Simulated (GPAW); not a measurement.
**zigzag Ni chain, bond 2.738 A: a list in the functional**

Aim: see how far moments and order energies of zigzag Ni chain, bond 2.738 A move with the functional, and what each set costs.

Main program and level: GPAW 26.7.0; several functionals; plane waves with GPAW's PAW setups, scalar-relativistic.

## 1. The structure

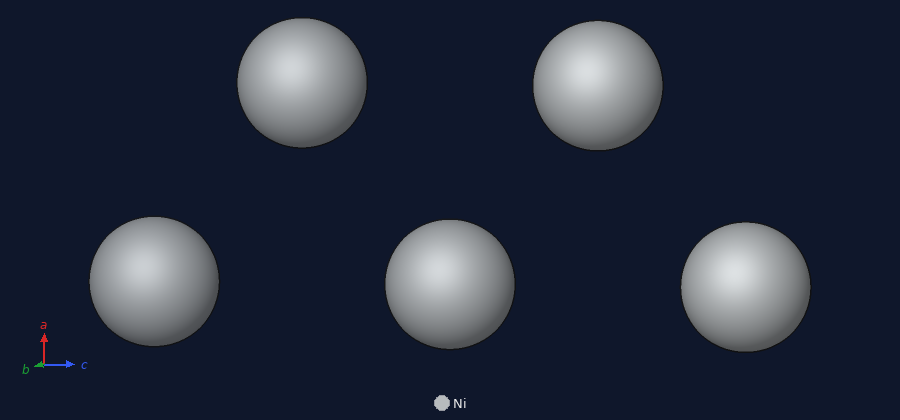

The cell as given, from the side, with the c axis across the page (nickel light grey). 1×1×2 cells are drawn. Some periodic images of atoms are drawn too.

The cell holds 2 atoms: 2 Ni. Its edges and angles: a = 12.000 Å, b = 12.000 Å, c = 3.286 Å, α = 90.0°, β = 90.0°, γ = 90.0°. model lattice. Vacuum lies along a and b. The structure's axis is c.

## 2. Set 1 (LDA), start ferro ++

Each set takes another functional on the same cell and mesh.

order1.py

```python
import json
import numpy as np
from ase import Atoms
from ase.parallel import paropen, parprint
from gpaw import GPAW

atoms = Atoms(['Ni', 'Ni'],
    cell=[[12.0, 0.0, 0.0],
         [0.0, 12.0, 0.0],
         [0.0, 0.0, 3.2856]],
    scaled_positions=[[0.40873333, 0.5, 0.0],
         [0.59126667, 0.5, 0.5]],
    pbc=True,
    magmoms=[1.0, 1.0])
atoms.calc = GPAW(mode={'name': 'pw', 'ecut': 600},
    xc='LDA',
    kpts={'size': (1, 1, 8), 'gamma': True},
    occupations={'name': 'fermi-dirac', 'width': 0.05},
    convergence={'density': 1e-05, 'energy': 1e-05},
    maxiter=200,
    symmetry={'tolerance': 1e-4},
    txt='order1.txt')
e = atoms.get_potential_energy(force_consistent=True)
res = {'free_energy': e, 'energy_sigma0': atoms.get_potential_energy(), 'fermi_energy': atoms.calc.get_fermi_level()}
res['moments'] = atoms.get_magnetic_moments().tolist()
res['total'] = atoms.get_magnetic_moment()
parprint('site moments (muB):', np.round(res['moments'], 3))
parprint(f"total moment: {res['total']:.3f} muB")
parprint(f'free energy: {e:.6f} eV')
atoms.calc.write('order1.gpw')
with paropen('results.json', 'w') as f:
    json.dump(res, f)
```

Run with:

```console
$ OMP_NUM_THREADS=1 python3 order1.py > order1.log
```

The log of the run:

```text
site moments (muB): [0.965 0.965]
total moment: 1.972 muB
free energy: -8.967120 eV

--- order1.txt ---
Input parameters:
  mode=PW(ecut=600),
  convergence={'density': 1e-05, 'energy': 1e-05},
  kpts=MonkhorstPack(size=(1, 1, 8), gamma=True),
  maxiter=200,
  occupations=Occupations(name='fermi-dirac', width=0.05),
  symmetry=Symmetry(tolerance=0.0001),
  xc=XC(name='LDA')

Diagonalizing LCAO Hamiltonian
Converting LCAO to pw mode
        .----------------------------.
       /|                            |
      / |                            |
     /  |                            |
    /   .----------------------------.
   /   /                            /
  /   /               Ni           /
 *   /                            /
 |  /           Ni               /
 | /                            /
 |/                            /
 *----------------------------*

Atoms  # Å, Bohr magnetons
|   | symbol |        x |        y |        z |    initial magnetic moments |
|---|--------|----------|----------|----------|-----------------------------|
| 0 |     Ni | 4.904800 | 6.000000 | 0.000000 | ( 0.0000,  0.0000,  1.0000) |
| 1 |     Ni | 7.095200 | 6.000000 | 1.642800 | ( 0.0000,  0.0000,  1.0000) |

Unit cell  # Å
| periodic |         x |         y |        z |   lengths |    angles |
|----------|-----------|-----------|----------|-----------|-----------|
|      yes | 12.000000 |  0.000000 | 0.000000 | 12.000000 | 90.000000 |
|      yes |  0.000000 | 12.000000 | 0.000000 | 12.000000 | 90.000000 |
|      yes |  0.000000 |  0.000000 | 3.285600 |  3.285600 | 90.000000 |

Number of symmetries: 4

BZ-sampling:
  Number of BZ points: 8
  Number of IBZ points: 5

  Monkhorst-Pack size: [1, 1, 8]
  Monkhorst-Pack shift: [0.0, 0.0, 0.0625]

Plane wave coefficients: 15809
Cutoff: 600.0 eV

Spin-components: 2 (collinear spins)
Bands:           24
Projectors:      12
Spin-degeneracy: 1
Datatype:        complex128

Parallelization:
  kpt:    1
  domain: 1
  band:   1

Density:
  Valence electrons: 32.0
  Components: 2
  Grid points: [70 70 20]
  Charge: 0.0  # |e|

Potential:
  Grid points: [70 70 20]

[... setups left out ...]
Reference energy: -82601.191740  # eV

eigensolver:
  PPCG
  Converge bands: occupied
  niter=2

density mixing:
  MSR1-Mixer
  Pratt-step length: 0.05
  Maximum mixing coefficient: 0.75
  Old densities: 10
  SVD Regularization: 0.005
  Good broyden scale: 1.0
  Trust region scale: 1.0
  Backstep threshold: 4.0
  History deletion threshold: 6.0
  Fourier metric: weight=20.0, sigma=0.015

occupation numbers:
  Fermi-Dirac:
    width: 0.0500  # eV

poisson solver:
  ecut: 4800.0  # eV

xc functional:
  name: None

convergence criteria:
- Maximum integral of absolute [dens]ity change: 1e-05 electrons / valence electron
- Maximum [total energy] change in last 3 cyles: 1e-05 eV / valence electron
- Maximum integral of absolute [eigenst]ate change: 4e-08 eV^2 / valence electron
maximum number of iterations: 200

SCF iterations
|iter     |      energy | eigst |  dens |  magmom |
|---------|-------------|-------|-------|---------|
|iter:   1|       0s |  -12.781216 | +0.21 |       |  +2.0015|
|iter:   2|       9s |  -10.977861 | -0.76 | -0.76 |  +1.9396|
|iter:   3|      17s |   -8.979450 | -0.60 | -0.94 |  +1.8798|
|iter:   4|      25s |   -8.908118 | -1.34 | -1.57 |  +1.8604|
|iter:   5|      33s |   -8.911873 | -1.99 | -1.84 |  +1.8859|
|iter:   6|      41s |   -8.923183 | -1.90 | -1.83 |  +1.8819|
|iter:   7|      49s |   -8.904718 | -2.30 | -1.61 |  +1.9543|
|iter:   8|      57s |   -8.906407 | -2.93 | -2.40 |  +1.9704|
|iter:   9|      66s |   -8.906425 | -3.29 | -2.35 |  +1.9736|
|iter:  10|      74s |   -8.908601 | -3.62 | -2.79 |  +1.9713|
|iter:  11|      82s |   -8.906809 | -3.93 | -1.96 |  +1.9701|
|iter:  12|      90s |   -8.907016 | -4.26 | -3.26 |  +1.9684|
|iter:  13|      97s |   -8.907069c| -4.61 | -3.04 |  +1.9683|
|iter:  14|     106s |   -8.907218c| -4.83 | -3.04 |  +1.9692|
|iter:  15|     114s |   -8.907387c| -5.08 | -3.49 |  +1.9700|
|iter:  16|     124s |   -8.907508c| -5.33 | -3.26 |  +1.9713|
|iter:  17|     135s |   -8.907518c| -5.63 | -4.02 |  +1.9717|
|iter:  18|     145s |   -8.907524c| -5.86 | -4.16 |  +1.9721|
|iter:  19|     152s |   -8.907535c| -6.13 | -4.63 |  +1.9719|
|iter:  20|     160s |   -8.907539c| -6.39 | -4.82 |  +1.9718|
|iter:  21|     167s |   -8.907540c| -6.63 | -5.02c|  +1.9717|
|iter:  22|     172s |   -8.907540c| -6.87 | -5.33c|  +1.9717|
|iter:  23|     178s |   -8.907540c| -7.08 | -5.59c|  +1.9717|
|iter:  24|     183s |   -8.907540c| -7.29 | -6.28c|  +1.9717|
|iter:  25|     188s |   -8.907540c| -7.48c| -6.43c|  +1.9717|

Converged in 25 steps
Energy contributions relative to reference atoms: (reference = -82601.191740)

Energy contributions:
  Kinetic:          10.581633
  Coulomb:          -6.301293
  Zero:              0.228081
  External:          0.000000
  Xc:              -13.356381
  Entropy:          -0.119159
  Spinorbit:         0.000000
  ----------------------------
  Free energy:      -8.967120
  Extrapolated:     -8.907540

dipole moment: (0.000006, 0.000006, -6.536839)  # |e|*Ang

Total magnetic moment: (0.000000, 0.000000, 1.971720)

Local magnetic moments
|        x |        y |        z |
|----------|----------|----------|
| 0.000000 | 0.000000 | 0.965269 |  # Ni   0
| 0.000000 | 0.000000 | 0.965269 |  # Ni   1

Fermi level: -3.906
Eigenvalues  # (at kpt = [0.000, 0.000, 0.000])
| band index |      eig [eV] | occ [0-1] |      eig [eV] | occ [0-1] |
|------------|---------------|-----------|---------------|-----------|
|          0 |       -66.826 |     1.000 |       -65.756 |     1.000 |
|        ... |               |           |               |           |
|          9 |        -5.340 |     1.000 |        -4.469 |     1.000 |
|         10 |        -5.061 |     1.000 |        -4.319 |     1.000 |
|         11 |        -4.988 |     1.000 |        -4.167 |     0.995 |
|         12 |        -4.968 |     1.000 |        -4.029 |     0.920 |
|         13 |        -4.915 |     1.000 |        -3.994 |     0.852 |
|         14 |        -4.801 |     1.000 |        -3.976 |     0.801 |
|         15 |        -4.756 |     1.000 |        -3.819 |     0.147 |
|         16 |        -4.711 |     1.000 |        -3.707 |     0.018 |
|         17 |        -3.970 |     0.781 |        -3.661 |     0.007 |
|         18 |        -1.781 |     0.000 |        -1.734 |     0.000 |
|         19 |        -1.226 |     0.000 |        -1.124 |     0.000 |
|         20 |         0.339 |     0.000 |         0.417 |     0.000 |
|         21 |         0.541 |     0.000 |         0.562 |     0.000 |
|         22 |         1.212 |     0.000 |         1.235 |     0.000 |
|         23 |         1.384 |     0.000 |         1.420 |     0.000 |

No gap
No difference between direct/indirect transitions
```

It took 3.4 min on 1 MPI rank of Intel Xeon Platinum 8259CL at 2.50GHz (Skylake/Cascade Lake), shared host; peak memory 0.45 GiB.

Spin moment in the augmentation sphere by atom:

```tsv
atom	spin moment in the augmentation sphere (μB)
Ni1	0.965
Ni2	0.965
```

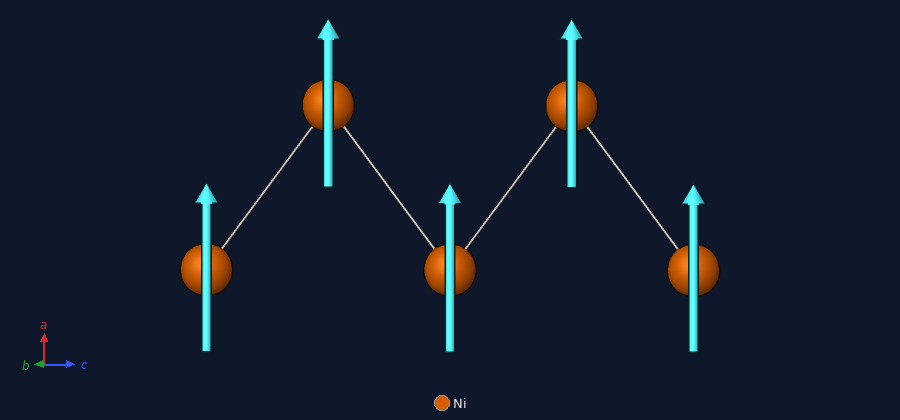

Spin moment in the augmentation sphere as arrows, the longest 0.965 μB. Up and down stand for the sign. Arrows give size and sign along the axis of quantisation, drawn up and down the page. 1×1×2 cells are drawn. Some periodic images of atoms are drawn too.

Numbers from this step:

```
magnetization : 1.972 μB
final state   : ferromagnetic
```

After 25 cycles the largest moment stands at 0.965 μB.

## 3. Set 1 (LDA), start antiferro +-

The second start gives the energy difference between the two end states, the quantity that is followed from set to set.

order2.py is the script of step 2 with these lines changed:

```diff
@@ -13,3 +13,3 @@
     pbc=True,
-    magmoms=[1.0, 1.0])
+    magmoms=[1.0, -1.0])
 atoms.calc = GPAW(mode={'name': 'pw', 'ecut': 600},
@@ -21,3 +21,3 @@
     symmetry={'tolerance': 1e-4},
-    txt='order1.txt')
+    txt='order2.txt')
 e = atoms.get_potential_energy(force_consistent=True)
@@ -29,3 +29,3 @@
 parprint(f'free energy: {e:.6f} eV')
-atoms.calc.write('order1.gpw')
+atoms.calc.write('order2.gpw')
 with paropen('results.json', 'w') as f:
```

Run with:

```console
$ OMP_NUM_THREADS=1 python3 order2.py > order2.log
```

The log of the run:

```text
site moments (muB): [ 0.832 -0.832]
total moment: -0.000 muB
free energy: -8.787438 eV

--- order2.txt ---
Input parameters:
  mode=PW(ecut=600),
  convergence={'density': 1e-05, 'energy': 1e-05},
  kpts=MonkhorstPack(size=(1, 1, 8), gamma=True),
  maxiter=200,
  occupations=Occupations(name='fermi-dirac', width=0.05),
  symmetry=Symmetry(tolerance=0.0001),
  xc=XC(name='LDA')

Diagonalizing LCAO Hamiltonian
Converting LCAO to pw mode
        .----------------------------.
       /|                            |
      / |                            |
     /  |                            |
    /   .----------------------------.
   /   /                            /
  /   /               Ni           /
 *   /                            /
 |  /           Ni               /
 | /                            /
 |/                            /
 *----------------------------*

Atoms  # Å, Bohr magnetons
|   | symbol |        x |        y |        z |    initial magnetic moments |
|---|--------|----------|----------|----------|-----------------------------|
| 0 |     Ni | 4.904800 | 6.000000 | 0.000000 | ( 0.0000,  0.0000,  1.0000) |
| 1 |     Ni | 7.095200 | 6.000000 | 1.642800 | ( 0.0000,  0.0000, -1.0000) |

Number of symmetries: 4

BZ-sampling:
  Number of BZ points: 8
  Number of IBZ points: 5

  Monkhorst-Pack size: [1, 1, 8]
  Monkhorst-Pack shift: [0.0, 0.0, 0.0625]

Plane wave coefficients: 15809
Cutoff: 600.0 eV

Spin-components: 2 (collinear spins)
Bands:           24
Projectors:      12
Spin-degeneracy: 1
Datatype:        complex128

Parallelization:
  kpt:    1
  domain: 1
  band:   1

Density:
[...]
|iter:  21|     197s |   -8.709775c| -6.81 | -4.81 |  -0.0000|
|iter:  22|     207s |   -8.709770c| -7.09 | -5.02c|  -0.0000|
|iter:  23|     214s |   -8.709774c| -7.28 | -4.68 |  -0.0000|
|iter:  24|     220s |   -8.709774c| -7.50c| -5.57c|  -0.0000|

Converged in 24 steps
Energy contributions relative to reference atoms: (reference = -82601.191740)

Energy contributions:
  Kinetic:          11.857400
  Coulomb:          -7.115757
  Zero:              0.223898
  External:          0.000000
  Xc:              -13.597650
  Entropy:          -0.155329
  Spinorbit:         0.000000
  ----------------------------
  Free energy:      -8.787438
  Extrapolated:     -8.709774

dipole moment: (0.000006, 0.000006, -6.523739)  # |e|*Ang

Total magnetic moment: (0.000000, 0.000000, -0.000002)

Local magnetic moments
|        x |        y |         z |
|----------|----------|-----------|
| 0.000000 | 0.000000 |  0.832230 |  # Ni   0
| 0.000000 | 0.000000 | -0.832233 |  # Ni   1

Fermi level: -3.920
Eigenvalues  # (at kpt = [0.000, 0.000, 0.000])
| band index |      eig [eV] | occ [0-1] |      eig [eV] | occ [0-1] |
|------------|---------------|-----------|---------------|-----------|
|          0 |       -66.548 |     1.000 |       -66.548 |     1.000 |
|        ... |               |           |               |           |
|          7 |        -5.510 |     1.000 |        -5.510 |     1.000 |
|          8 |        -5.009 |     1.000 |        -5.009 |     1.000 |
|          9 |        -4.881 |     1.000 |        -4.881 |     1.000 |
|         10 |        -4.872 |     1.000 |        -4.872 |     1.000 |
[...]
|         20 |         0.398 |     0.000 |         0.398 |     0.000 |
|         21 |         0.552 |     0.000 |         0.552 |     0.000 |
|         22 |         1.231 |     0.000 |         1.231 |     0.000 |
|         23 |         1.412 |     0.000 |         1.412 |     0.000 |

No gap
No difference between direct/indirect transitions
```

It took 3.9 min on 1 MPI rank; peak memory 0.43 GiB.

Spin moment in the augmentation sphere by atom:

```tsv
atom	spin moment in the augmentation sphere (μB)
Ni1	0.832
Ni2	-0.832
```

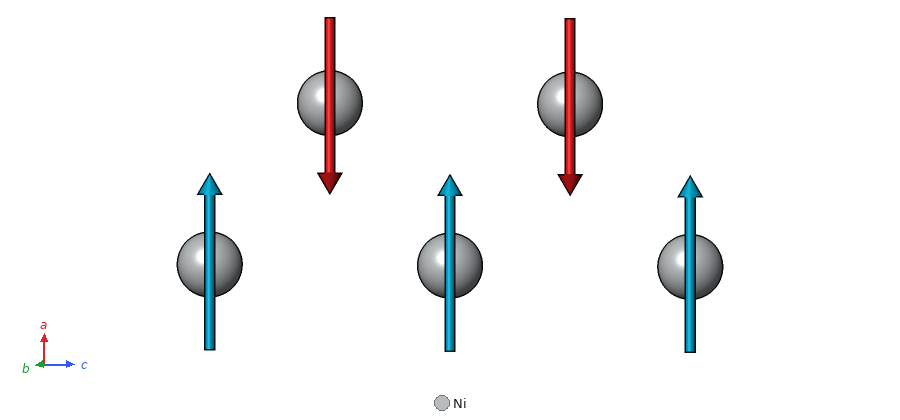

Spin moment in the augmentation sphere as arrows, the longest 0.832 μB. Up and down stand for the sign. Arrows give size and sign along the axis of quantisation, drawn up and down the page. The two directions have two colours. 1×1×2 cells are drawn. Some periodic images of atoms are drawn too.

Read from the output:

- magnetization: 0 μB
- final state: antiferromagnetic

This start lies +89.8 meV a seeded atom from the first; its largest moment is 0.832 μB.

## 4. Set 2 (PBE), start ferro ++

order1.py is the script of step 2 with these lines changed:

```diff
@@ -15,3 +15,3 @@
 atoms.calc = GPAW(mode={'name': 'pw', 'ecut': 600},
-    xc='LDA',
+    xc='PBE',
     kpts={'size': (1, 1, 8), 'gamma': True},
```

Run with:

```console
$ OMP_NUM_THREADS=1 python3 order1.py > order1.log
```

The log of the run:

```text
site moments (muB): [1.031 1.031]
total moment: 2.194 muB
free energy: -8.414575 eV

--- order1.txt ---
Input parameters:
  mode=PW(ecut=600),
  convergence={'density': 1e-05, 'energy': 1e-05},
  kpts=MonkhorstPack(size=(1, 1, 8), gamma=True),
  maxiter=200,
  occupations=Occupations(name='fermi-dirac', width=0.05),
  symmetry=Symmetry(tolerance=0.0001),
  xc=XC(name='PBE')

Diagonalizing LCAO Hamiltonian
[...]
|         11 |        -4.955 |     1.000 |        -4.015 |     1.000 |
|         12 |        -4.825 |     1.000 |        -3.960 |     0.999 |
[...]
|         20 |         0.404 |     0.000 |         0.569 |     0.000 |
|         21 |         0.508 |     0.000 |         0.585 |     0.000 |
|         22 |         1.163 |     0.000 |         1.271 |     0.000 |
|         23 |         1.307 |     0.000 |         1.432 |     0.000 |

No gap
No difference between direct/indirect transitions


[key lines of the parts left out:]
Free energy:      -8.414575
Converged in 28 steps
dipole moment: (0.000008, 0.000006, -6.519333)  # |e|*Ang
Fermi level: -3.630
```

Run time: 4.8 min. Hardware: 1 MPI rank; peak memory 0.48 GiB.

Numbers from this step:

```
magnetization  : 2.194 μB
final state    : ferromagnetic
largest moment : 1.031 μB
```

The largest moment moves by +0.07 μB from set 1, at 1.4 times its CPU time.

## 5. Set 2 (PBE), start antiferro +-

order2.py is the script of step 3 with these lines changed:

```diff
@@ -15,3 +15,3 @@
 atoms.calc = GPAW(mode={'name': 'pw', 'ecut': 600},
-    xc='LDA',
+    xc='PBE',
     kpts={'size': (1, 1, 8), 'gamma': True},
```

Run with:

```console
$ OMP_NUM_THREADS=1 python3 order2.py > order2.log
```

The log of the run:

```text
site moments (muB): [ 0.998 -0.998]
total moment: 0.000 muB
free energy: -8.299325 eV

--- order2.txt ---
Input parameters:
  mode=PW(ecut=600),
  convergence={'density': 1e-05, 'energy': 1e-05},
  kpts=MonkhorstPack(size=(1, 1, 8), gamma=True),
  maxiter=200,
  occupations=Occupations(name='fermi-dirac', width=0.05),
  symmetry=Symmetry(tolerance=0.0001),
  xc=XC(name='PBE')

Diagonalizing LCAO Hamiltonian
[...]
|         11 |        -4.462 |     1.000 |        -4.462 |     1.000 |
|         12 |        -4.075 |     1.000 |        -4.075 |     1.000 |
[...]
|         20 |         0.506 |     0.000 |         0.506 |     0.000 |
|         21 |         0.527 |     0.000 |         0.527 |     0.000 |
|         22 |         1.229 |     0.000 |         1.229 |     0.000 |
|         23 |         1.377 |     0.000 |         1.377 |     0.000 |

No gap
No difference between direct/indirect transitions


[key lines of the parts left out:]
Free energy:      -8.299325
Converged in 30 steps
dipole moment: (0.000013, 0.000006, -6.513568)  # |e|*Ang
Fermi level: -3.492
```

The job ended after 4.1 min (1 MPI rank; peak memory 0.48 GiB).

This step gave:

```yaml
magnetization: 0 μB
final_state: antiferromagnetic
largest_moment: 0.9977 μB
```

This start lies +57.6 meV a seeded atom from the first, a change of -32.2 meV since set 1; its largest moment is 0.998 μB.

## 6. Set 3 (revPBE), start ferro ++

order1.py is the script of step 4 with these lines changed:

```diff
@@ -15,3 +15,3 @@
 atoms.calc = GPAW(mode={'name': 'pw', 'ecut': 600},
-    xc='PBE',
+    xc='revPBE',
     kpts={'size': (1, 1, 8), 'gamma': True},
```

Run with:

```console
$ OMP_NUM_THREADS=1 python3 order1.py > order1.log
```

The log of the run:

```text
site moments (muB): [1.057 1.057]
total moment: 2.315 muB
free energy: -8.182059 eV

--- order1.txt ---
Input parameters:
  mode=PW(ecut=600),
  convergence={'density': 1e-05, 'energy': 1e-05},
  kpts=MonkhorstPack(size=(1, 1, 8), gamma=True),
  maxiter=200,
  occupations=Occupations(name='fermi-dirac', width=0.05),
  symmetry=Symmetry(tolerance=0.0001),
  xc=XC(name='revPBE')

Diagonalizing LCAO Hamiltonian
[...]
|         11 |        -4.915 |     1.000 |        -3.979 |     1.000 |
|         12 |        -4.767 |     1.000 |        -3.889 |     0.999 |
[...]
|         20 |         0.428 |     0.000 |         0.525 |     0.000 |
|         21 |         0.441 |     0.000 |         0.648 |     0.000 |
|         22 |         1.076 |     0.000 |         1.238 |     0.000 |
|         23 |         1.222 |     0.000 |         1.366 |     0.000 |

No gap
No difference between direct/indirect transitions


[key lines of the parts left out:]
Free energy:      -8.182059
Converged in 29 steps
dipole moment: (0.000010, 0.000006, -6.508627)  # |e|*Ang
Fermi level: -3.540
```

Elapsed: 4 min, on 1 MPI rank; peak memory 0.48 GiB.

Read from the output:

```yaml
magnetization: 2.315 μB
final_state: ferromagnetic
largest_moment: 1.057 μB
```

The largest moment moves by +0.03 μB from set 2, at 0.82 times its CPU time.

## 7. Set 3 (revPBE), start antiferro +-

order2.py is the script of step 5 with these lines changed:

```diff
@@ -15,3 +15,3 @@
 atoms.calc = GPAW(mode={'name': 'pw', 'ecut': 600},
-    xc='PBE',
+    xc='revPBE',
     kpts={'size': (1, 1, 8), 'gamma': True},
```

Run with:

```console
$ OMP_NUM_THREADS=1 python3 order2.py > order2.log
```

The log of the run:

```text
site moments (muB): [ 1.014 -1.014]
total moment: 0.000 muB
free energy: -8.084467 eV

--- order2.txt ---
Input parameters:
  mode=PW(ecut=600),
  convergence={'density': 1e-05, 'energy': 1e-05},
  kpts=MonkhorstPack(size=(1, 1, 8), gamma=True),
  maxiter=200,
  occupations=Occupations(name='fermi-dirac', width=0.05),
  symmetry=Symmetry(tolerance=0.0001),
  xc=XC(name='revPBE')

Diagonalizing LCAO Hamiltonian
[...]
|         11 |        -4.385 |     1.000 |        -4.385 |     1.000 |
|         12 |        -3.991 |     1.000 |        -3.991 |     1.000 |
[...]
|         20 |         0.464 |     0.000 |         0.464 |     0.000 |
|         21 |         0.562 |     0.000 |         0.562 |     0.000 |
|         22 |         1.165 |     0.000 |         1.165 |     0.000 |
|         23 |         1.296 |     0.000 |         1.296 |     0.000 |

No gap
No difference between direct/indirect transitions


[key lines of the parts left out:]
Free energy:      -8.084467
Converged in 29 steps
dipole moment: (0.000005, 0.000006, -6.500921)  # |e|*Ang
Fermi level: -3.341
```

Run time: 4 min. Hardware: 1 MPI rank; peak memory 0.48 GiB.

This step gave:

* magnetization: 0 μB
* final state: antiferromagnetic
* largest moment: 1.014 μB

This start lies +48.8 meV a seeded atom from the first, a change of -8.8 meV since set 2; its largest moment is 1.01 μB.

[end of part 1 of 2]

[Logs and program files are shortened in this print: banners, set-up blocks, solver, clock and traceback lines can be left out without a mark of their own.]

[Logs are printed without paths, hosts, clocks, repeated set-up lines and the standing remarks that a program may print on its own settings, such as how far it seeks lower states.]

[Hosts, paths, dates, database ids (printed as entryN), source tags and the programs' standing remarks are cut or masked in the printed files.]

[Where a cell is said to come from a database of computed structures, the database is the Materials Project.]
